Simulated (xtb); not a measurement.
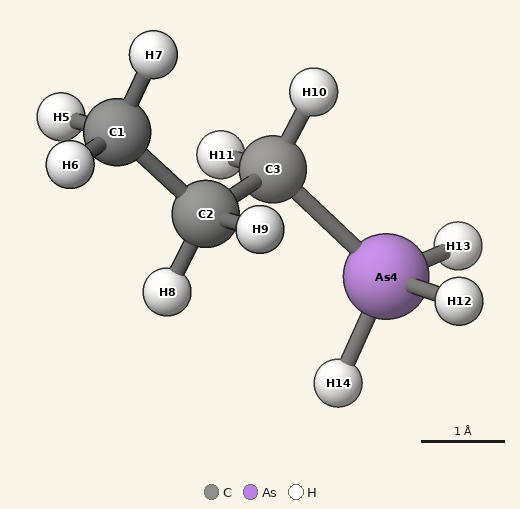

*The input geometry (ball-and-stick view, seen at a tilt; atoms are numbered from 1 in the order of the input).*

# Geometry relaxation, with input and output: C₃H₁₀As (charge +1) (part 1 of 3)

C₃H₁₀As, charge +1, computed with GFN2-xTB (xtb 6.7.1).

The geometry comes from this level: GFN2-xTB.

Input file (input.xyz):
```
14

C     -0.64198     1.95623    -0.32992
C     -0.66189     0.48688     0.07478
C      0.70595    -0.16001    -0.18005
As     0.64399    -2.04860     0.35592
H     -0.41303     2.06337    -1.38670
H     -1.61447     2.40340    -0.14553
H      0.09960     2.50552     0.24371
H     -1.43491    -0.03819    -0.50138
H     -0.91883     0.40671     1.13912
H      1.49689     0.33473     0.39863
H      0.97920    -0.11375    -1.24233
H      0.27323    -2.19752     1.76878
H      1.88450    -2.81412     0.17601
H     -0.39827    -2.78465    -0.37105
```

Run on 1 thread of Arm Neoverse N1, 90 GiB of memory available, shared host.

Run as:
```bash
xtb input.xyz --chrg 1 --ohess vtight -P 1 > run.log 2> xtb.err
```

Output:
```
* xtb version 6.7.1
   ID    Z sym.   atoms
    1    6 C      1-3
    2   33 As     4
    3    1 H      5-14

           -------------------------------------------------
          |                Calculation Setup                |
           -------------------------------------------------

          program call               : xtb input.xyz --chrg 1 --ohess vtight -P 1
          coordinate file            : input.xyz
          omp threads                :                     1

           -------------------------------------------------
          |                 G F N 2 - x T B                 |
           -------------------------------------------------

      * Hamiltonian:
        H0-scaling (s, p, d)           1.850000    2.230000    2.230000
        zeta-weighting                 0.500000
      * Dispersion:
        s8                             2.700000
        a1                             0.520000
        a2                             5.000000
        s9                             5.000000
      * Repulsion:
        kExp                           1.500000    1.000000
        rExp                           1.000000
      * Coulomb:
        alpha                          2.000000
        third order                    shell-resolved
        anisotropic                    true
        a3                             3.000000
        a5                             4.000000
        cn-shift                       1.200000
        cn-exp                         4.000000
        max-rad                        5.000000

          ...................................................
          :                      SETUP                      :
          :.................................................:
          :  # basis functions                  32          :
          :  # atomic orbitals                  31          :
          :  # shells                           19          :
          :  # electrons                        26          :
          :  max. iterations                   250          :
          :  Hamiltonian                  GFN2-xTB          :
          :  restarted?                      false          :
          :  GBSA solvation                  false          :
          :  PC potential                    false          :
          :  electronic temp.          300.0000000     K    :
          :  accuracy                    1.0000000          :
          :  -> integral cutoff          0.2500000E+02      :
          :  -> integral neglect         0.1000000E-07      :
          :  -> SCF convergence          0.1000000E-05 Eh   :
          :  -> wf. convergence          0.1000000E-03 e    :
          :  Broyden damping             0.4000000          :
          :  net charge                          1          :
          :  unpaired electrons                  0          :
          ...................................................

 iter      E             dE          RMSdq      gap      omega  full diag
   1    -13.5656639 -0.135657E+02  0.598E+00    7.56       0.0  T
   2    -13.5837764 -0.181125E-01  0.242E+00    6.83       1.0  T
   3    -13.5851770 -0.140064E-02  0.243E+00    6.36       1.0  T
   4    -13.5883223 -0.314528E-02  0.572E-01    6.08       1.0  T
   5    -13.5887443 -0.422055E-03  0.958E-02    6.18       1.0  T
   6    -13.5887665 -0.221577E-04  0.883E-02    6.17       1.0  T
   7    -13.5887690 -0.250523E-05  0.223E-02    6.19       1.2  T
   8    -13.5887700 -0.103399E-05  0.807E-03    6.19       3.3  T
   9    -13.5887701 -0.107541E-06  0.564E-03    6.19       4.7  T
  10    -13.5887702 -0.426692E-08  0.150E-03    6.19      17.9  T
  11    -13.5887702 -0.161754E-07  0.234E-04    6.19     114.1  T
  12    -13.5887702 -0.204299E-10  0.776E-05    6.19     344.3  T

   *** convergence criteria satisfied after 12 iterations ***

         #    Occupation            Energy/Eh            Energy/eV
      -------------------------------------------------------------
         1        2.0000           -0.8630595             -23.4850
       ...           ...                  ...                  ...
         7        2.0000           -0.6790543             -18.4780
         8        2.0000           -0.6763060             -18.4032
         9        2.0000           -0.6586309             -17.9223
        10        2.0000           -0.6365669             -17.3219
        11        2.0000           -0.6132252             -16.6867
        12        2.0000           -0.5910036             -16.0820
        13        2.0000           -0.5844764             -15.9044 (HOMO)
        14                         -0.3568988              -9.7117 (LUMO)
        15                         -0.3556177              -9.6769
        16                         -0.3398301              -9.2472
        17                         -0.2164740              -5.8906
        18                         -0.2064547              -5.6179
       ...                                ...                  ...
        31                          0.9096128              24.7518
      -------------------------------------------------------------
                  HL-Gap            0.2275776 Eh            6.1927 eV
             Fermi-level           -0.4706876 Eh          -12.8081 eV

 SCC (total)                   0 d,  0 h,  0 min,  0.009 sec
 SCC setup                      ...        0 min,  0.000 sec (  1.130%)
 Dispersion                     ...        0 min,  0.000 sec (  0.841%)
 classical contributions        ...        0 min,  0.000 sec (  0.174%)
 integral evaluation            ...        0 min,  0.001 sec ( 11.900%)
 iterations                     ...        0 min,  0.005 sec ( 55.373%)
 molecular gradient             ...        0 min,  0.002 sec ( 29.134%)
 printout                       ...        0 min,  0.000 sec (  1.269%)

         :::::::::::::::::::::::::::::::::::::::::::::::::::::
         ::                     SUMMARY                     ::
         :::::::::::::::::::::::::::::::::::::::::::::::::::::
         :: total energy             -13.418851607573 Eh    ::
         :: gradient norm              0.000290923480 Eh/a0 ::
         :: HOMO-LUMO gap              6.192700787874 eV    ::
         ::.................................................::
         :: SCC energy               -13.588765506724 Eh    ::
         :: -> isotropic ES            0.098727505106 Eh    ::
         :: -> anisotropic ES         -0.007806179114 Eh    ::
         :: -> anisotropic XC          0.008611357624 Eh    ::
         :: -> dispersion             -0.006140318806 Eh    ::
         :: repulsion energy           0.169913899151 Eh    ::
         :: add. restraining           0.000000000000 Eh    ::
         :: total charge               1.000000000000 e     ::
         :::::::::::::::::::::::::::::::::::::::::::::::::::::

      -----------------------------------------------------------
     |                   =====================                   |
     |                        A N C O P T                        |
     |                   =====================                   |
     |               Approximate Normal Coordinate               |
     |                Rational Function Optimizer                |
      -----------------------------------------------------------

          ...................................................
          :                      SETUP                      :
          :.................................................:
          :   optimization level         verytight          :
          :   max. optcycles                   280          :
          :   ANC micro-cycles                  20          :
          :   degrees of freedom                36          :
          :.................................................:
          :   RF solver                   davidson          :
          :   write xtbopt.log                true          :
          :   linear?                        false          :
          :   energy convergence         0.1000000E-06 Eh   :
          :   grad. convergence          0.2000000E-03 Eh/α :
          :   maximum RF displ.          1.0000000          :
          :   Hlow (freq-cutoff)         0.1000000E-01      :
          :   Hmax (freq-cutoff)         5.0000000          :
          :   S6 in model hess.         20.0000000          :
          ...................................................

generating ANC from exact Hessian ...
Using Lindh-Hessian (1995)
 Shifting diagonal of input Hessian by    8.5285616130512925E-003
 Lowest  eigenvalues of input Hessian
    0.000000    0.000000    0.000000    0.000000    0.000000    0.000000
    0.010000    0.010737    0.011422    0.018380    0.019329    0.019452
    0.020742    0.027330    0.030070    0.034413    0.042706    0.046373
 Highest eigenvalues
    1.004252    1.084461    1.103094    1.176582    1.189734    1.228959

........................................................................
.............................. CYCLE    1 ..............................
........................................................................

 iter      E             dE          RMSdq      gap      omega  full diag
   1    -13.5887702 -0.135888E+02  0.142E-05    6.19       0.0  T
   2    -13.5887702 -0.193623E-12  0.542E-06    6.19    4933.6  T
   3    -13.5887702  0.142109E-13  0.615E-06    6.19    4345.2  T
     SCC iter.                  ...        0 min,  0.002 sec
     gradient                   ...        0 min,  0.002 sec
 * total energy  :   -13.4188516 Eh     change       -0.2120792E-10 Eh
   gradient norm :     0.0002910 Eh/α   predicted     0.0000000E+00 (-100.00%)
   displ. norm   :     0.0078943 α      lambda       -0.5359992E-06
   maximum displ.:     0.0066950 α      in ANC's #3, #7, #5, ...

........................................................................
.............................. CYCLE    2 ..............................
........................................................................

 iter      E             dE          RMSdq      gap      omega  full diag
   1    -13.5887458 -0.135887E+02  0.105E-02    6.19       0.0  T
   2    -13.5887458 -0.853300E-08  0.598E-03    6.19       4.5  T
   3    -13.5887458  0.618476E-08  0.248E-03    6.19      10.8  T
   4    -13.5887458 -0.980339E-08  0.294E-04    6.19      91.0  T
   5    -13.5887458 -0.265903E-10  0.150E-04    6.19     178.5  T
     SCC iter.                  ...        0 min,  0.002 sec
     gradient                   ...        0 min,  0.002 sec
 * total energy  :   -13.4188520 Eh     change       -0.4300850E-06 Eh
   gradient norm :     0.0001144 Eh/α   predicted    -0.2693874E-06 ( -37.36%)
   displ. norm   :     0.0064837 α      lambda       -0.2234039E-06
   maximum displ.:     0.0057682 α      in ANC's #3, #2, #1, ...

........................................................................
.............................. CYCLE    3 ..............................
........................................................................

 iter      E             dE          RMSdq      gap      omega  full diag
   1    -13.5887410 -0.135887E+02  0.724E-03    6.19       0.0  T
   2    -13.5887410 -0.396843E-08  0.421E-03    6.19       6.4  T
   3    -13.5887410 -0.545201E-09  0.734E-04    6.19      36.4  T
   4    -13.5887410 -0.302922E-09  0.310E-04    6.19      86.2  T
     SCC iter.                  ...        0 min,  0.002 sec
     gradient                   ...        0 min,  0.002 sec
 * total energy  :   -13.4188523 Eh     change       -0.2191602E-06 Eh
   gradient norm :     0.0001026 Eh/α   predicted    -0.1138742E-06 ( -48.04%)
   displ. norm   :     0.0041743 α      lambda       -0.7615573E-07
   maximum displ.:     0.0035523 α      in ANC's #3, #2, #1, ...

........................................................................
.............................. CYCLE    4 ..............................
........................................................................
```

The xtb run behind this (14 atoms in its input) took 0.57 s (wall time) on one thread of Arm Neoverse N1. The machine was shared with other jobs, which can slow a run.
